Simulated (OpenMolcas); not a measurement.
Run report: CHF₂N, property calculation

CHF₂N, SMILES N=C(F)F, computed with HF/ANO-L-VDZ, RHF (OpenMolcas 26.06).

The run did not end well. The geometry comes from this level: GFN2-xTB.

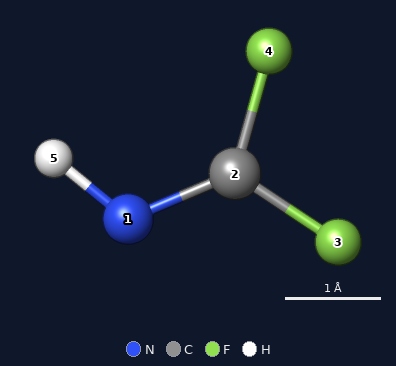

Fig. 1: The structure as given in the input (ball-and-stick view, seen on its broad side; atoms are numbered from 1 in the order of the input). Bond lengths as drawn: C–F 1.31 to 1.34 Å, C–N 1.23 Å and H–N 1.01 Å.

Outcome:

```tsv
quantity	value
outcome	ended with an error
hardware	1 thread of Arm Neoverse V2, 24 GiB of memory available, shared host
peak memory	0.22 GiB
```

Diagnosis:

Some settings of this run were drawn to be unusual or wrong (noseward set to true (from default)). The run ended with an error.

Input file:
```
&GATEWAY
 Coord
 5
 angstrom
 N        0.097160       0.958450       0.084410
 C        0.095300      -0.264940       0.155700
 F        0.707370      -0.932480       1.096540
 F       -0.493900      -1.148890      -0.657270
 H       -0.405920       1.387850      -0.679380
 Basis=ANO-L-VDZ
 Group=NoSym

&SCF
 PrOrbitals=1 1

&LOCALISATION
 Boys
```

Command:
```bash
export MOLCAS_MEM=1860
pymolcas calc.inp > calc.log
```

Log:
```
--- Start Module: gateway ---

                                              &GATEWAY

                       available to each process: 1.9 GB of memory, 1 thread

++    Symmetry information:
      ---------------------

                    Character Table for C1

                             E
                    a        1  x, y, xy, Rz, z, xz, Ry, yz, Rx, I
--

++    Basis set information:
      ----------------------

      Basis set label: N.ANO-L...3S2P.

      Electronic valence basis set:
      ------------------
      Associated Effective Charge   7.000000 au
      Associated Actual Charge      7.000000 au
      Nuclear Model: Point charge

      Shell  nPrim  nBasis  Cartesian Spherical Contaminant
         s      14       3        X
         p       9       2        X

      Basis set label: C.ANO-L...3S2P.

      Electronic valence basis set:
      ------------------
      Associated Effective Charge   6.000000 au
      Associated Actual Charge      6.000000 au
      Nuclear Model: Point charge

      Shell  nPrim  nBasis  Cartesian Spherical Contaminant
         s      14       3        X
         p       9       2        X

      Basis set label: F.ANO-L...3S2P.

      Electronic valence basis set:
      ------------------
      Associated Effective Charge   9.000000 au
      Associated Actual Charge      9.000000 au
      Nuclear Model: Point charge

      Shell  nPrim  nBasis  Cartesian Spherical Contaminant
         s      14       3        X
         p       9       2        X

      Basis set label: H.ANO-L...2S.

      Electronic valence basis set:
      ------------------
      Associated Effective Charge   1.000000 au
      Associated Actual Charge      1.000000 au
      Nuclear Model: Point charge

      Shell  nPrim  nBasis  Cartesian Spherical Contaminant
         s       8       2        X
--

++    Molecular structure info:
      -------------------------

                    ************************************************
                    **** Cartesian Coordinates / bohr, angstrom ****
                    ************************************************

     Center  Label                x              y              z                     x              y              z
        1      N1               0.183606       1.811208       0.159512              0.097160       0.958450       0.084410
        2      C2               0.180091      -0.500664       0.294230              0.095300      -0.264940       0.155700
        3      F3               1.336736      -1.762132       2.072160              0.707370      -0.932480       1.096540
        4      F4              -0.933336      -2.171087      -1.242060             -0.493900      -1.148890      -0.657270
        5      H5              -0.767078       2.622656      -1.283842             -0.405920       1.387850      -0.679380

                    ***************************************
                    *    InterNuclear Distances / bohr    *
                    ***************************************

               1 N1            2 C2            3 F3            4 F4            5 H5
    1 N1       0.000000
    2 C2       2.315797        0.000000
    3 F3       4.213869        2.467825        0.000000
    4 F4       4.366994        2.527889        4.037886        0.000000
    5 H5       1.909324        3.625268        5.908904        4.796808        0.000000

                    *******************************************
                    *    InterNuclear Distances / angstrom    *
                    *******************************************

               1 N1            2 C2            3 F3            4 F4            5 H5
    1 N1       0.000000
    2 C2       1.225467        0.000000
    3 F3       2.229883        1.305917        0.000000
    4 F4       2.310914        1.337701        2.136757        0.000000
    5 H5       1.010371        1.918409        3.126857        2.538362        0.000000

                    **************************************
                    *    Valence Bond Angles / degree    *
                    **************************************
                          Atom centers                 Phi
                      2 C2       1 N1       5 H5       117.87
                      1 N1       2 C2       3 F3       123.47
                      1 N1       2 C2       4 F4       128.68
                      3 F3       2 C2       4 F4       107.85

           ***************************************************************
           *              Valence Dihedral Angles / degree               *
           ***************************************************************
                    Atom centers                       Phi1     Phi2     Theta
           3 F3       2 C2       1 N1       5 H5        123.47   117.87  -179.92
           4 F4       2 C2       1 N1       5 H5        128.68   117.87     0.07
--

            Nuclear Potential Energy            119.53728984 au

--- Stop Module: gateway /rc=_RC_ALL_IS_WELL_ ---

--- Start Module: scf ---

                                                &SCF

                       available to each process: 1.9 GB of memory, 1 thread

 ###############################################################################
 ###    Location: get_iScalar                                                ###
 ###    Data not defined: FMM                                                ###
 ###############################################################################

--- Stop Module: scf /rc=-6 ---

.########################.
.# Non-zero return code #.
.########################.

    Timing: Wall=0.25 User=0.18 System=0.07
```

Time and hardware: the OpenMolcas run behind this (5 atoms in its input) lasted 0.48 s of wall time on one thread of Arm Neoverse V2. The machine was shared with other jobs.
